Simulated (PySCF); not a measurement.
**Single-point calculation, with input and output: TiOF2**

The run: single-point calculation of TiOF2. Method and program: RKS-based PBE0, Ti def2-TZVP, O def2-TZVP, F def2-TZVP; non-relativistic Hamiltonian; density fitting (PySCF 2.14.0).

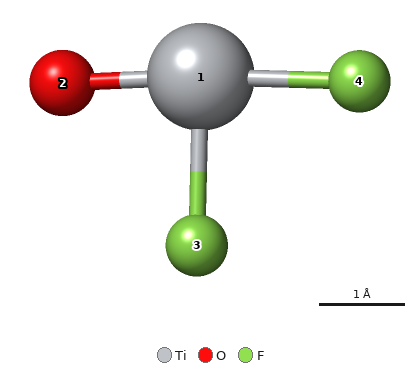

*The input geometry (ball-and-stick view, seen at a tilt; atoms are numbered from 1 in the order of the input). Sticks mark near contacts.*

Summary

| quantity | value |
| --- | --- |
| outcome | converged |
| SCF energy | −1124.092639 hartree |
| hardware | 4 threads of Arm Neoverse V1, 24 GiB of memory available, shared host |
| wall time | 9.8 s (CPU time 32 s) |
| peak memory | 0.58 GiB |

Input
```python
from pyscf import gto, scf, dft
mol = gto.M(atom='''
Ti     0.000000     0.000000     0.000000
O     -1.738900     0.000000     0.060700
F      0.000000     0.000000     2.000000
F      1.998800     0.000000     0.069800''',
    basis={'Ti': 'def2-TZVP', 'O': 'def2-TZVP', 'F': 'def2-TZVP'},
    charge=0, spin=0)
mf = dft.RKS(mol, xc='PBE0')
mf.grids.atom_grid = (50, 194)
aux = {'Ti': 'def2-universal-JKFIT', 'O': 'def2-universal-JKFIT', 'F': 'def2-universal-JKFIT'}
mf = mf.density_fit(auxbasis=aux)
mf.conv_tol = 1e-08
mf.diis_space = 10
mf.max_cycle = 60
mf.init_guess = 'minao'
mf.verbose = 4
mf.kernel()
```

The script is an equivalent of the set-up of the self-consistent field. The run itself was carried out by a driver, which started from the orbitals of the step before it where there was one and computed the further properties.

Run as:
```bash
OMP_NUM_THREADS=4 python axn.py task.json out
```

Output
```
init E= -1123.62461685746
  HOMO = -0.45454900975376  LUMO = -0.156135295316976  gap/eV = 8.12025
cycle= 1 E= -1123.30792392584  delta_E= 0.317  |g|= 1.85  |ddm|= 2.16
  HOMO = -0.213388823088685  LUMO = -0.207825006042967  gap/eV = 0.15140
cycle= 2 E= -1096.00884626522  delta_E= 27.3  |g|= 11.2  |ddm|= 4.48
  HOMO = -0.240891156679089  LUMO = -0.238918945962686  gap/eV = 0.05367
cycle= 3 E= -1115.63805390069  delta_E= -19.6  |g|= 6.22  |ddm|= 3.15
  HOMO = -0.200671408452106  LUMO = -0.187057033326757  gap/eV = 0.37047
cycle= 4 E= -1122.60381669837  delta_E= -6.97  |g|= 3.14  |ddm|= 2.44
  HOMO = -0.261798931258394  LUMO = -0.200658703538959  gap/eV = 1.66371
cycle= 5 E= -1123.47979030984  delta_E= -0.876  |g|= 1.91  |ddm|= 1.25
  HOMO = -0.3148058330625  LUMO = -0.205173475165578  gap/eV = 2.98325
cycle= 6 E= -1123.96505070874  delta_E= -0.485  |g|= 0.893  |ddm|= 0.629
  HOMO = -0.312917582511576  LUMO = -0.19917207693862  gap/eV = 3.09517
cycle= 7 E= -1123.82816186723  delta_E= 0.137  |g|= 1.27  |ddm|= 0.473
  HOMO = -0.323287804892852  LUMO = -0.18618184396924  gap/eV = 3.73084
cycle= 8 E= -1124.02172051303  delta_E= -0.194  |g|= 0.64  |ddm|= 0.222
  HOMO = -0.346783650258255  LUMO = -0.182578924280088  gap/eV = 4.46824
cycle= 9 E= -1124.0916142962  delta_E= -0.0699  |g|= 0.075  |ddm|= 0.21
  HOMO = -0.346658420414517  LUMO = -0.178629053442657  gap/eV = 4.57231
cycle= 10 E= -1124.09262186894  delta_E= -0.00101  |g|= 0.00985  |ddm|= 0.0294
  HOMO = -0.347937599281457  LUMO = -0.179909337674085  gap/eV = 4.57228
cycle= 11 E= -1124.09263700068  delta_E= -1.51e-05  |g|= 0.00282  |ddm|= 0.00589
  HOMO = -0.347893956620634  LUMO = -0.179767744094947  gap/eV = 4.57495
cycle= 12 E= -1124.09263884288  delta_E= -1.84e-06  |g|= 0.000904  |ddm|= 0.00201
  HOMO = -0.347855042274765  LUMO = -0.179805550004105  gap/eV = 4.57286
cycle= 13 E= -1124.09263906068  delta_E= -2.18e-07  |g|= 0.000368  |ddm|= 0.000888
  HOMO = -0.347866215875546  LUMO = -0.179808388524691  gap/eV = 4.57309
cycle= 14 E= -1124.0926391005  delta_E= -3.98e-08  |g|= 5.2e-05  |ddm|= 0.000389
  HOMO = -0.347868847082963  LUMO = -0.179808554762115  gap/eV = 4.57315
cycle= 15 E= -1124.09263910144  delta_E= -9.47e-10  |g|= 1.81e-05  |ddm|= 6.9e-05
  HOMO = -0.347866030514634  LUMO = -0.179809430581721  gap/eV = 4.57305
```

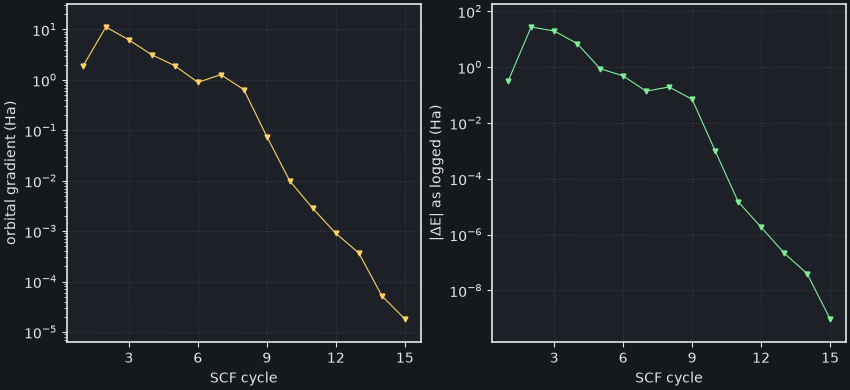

*Convergence of the self-consistent field: orbital gradient and size of the energy change against the SCF cycle.*

The residual comes down, with one marked jump up, by a factor of about 6, at step 2.

```
Extra cycle  E= -1124.0926391007  delta_E= 7.47e-10  |g|= 6.85e-05  |ddm|= 4.03e-05
converged SCF energy = -1124.0926391007
```
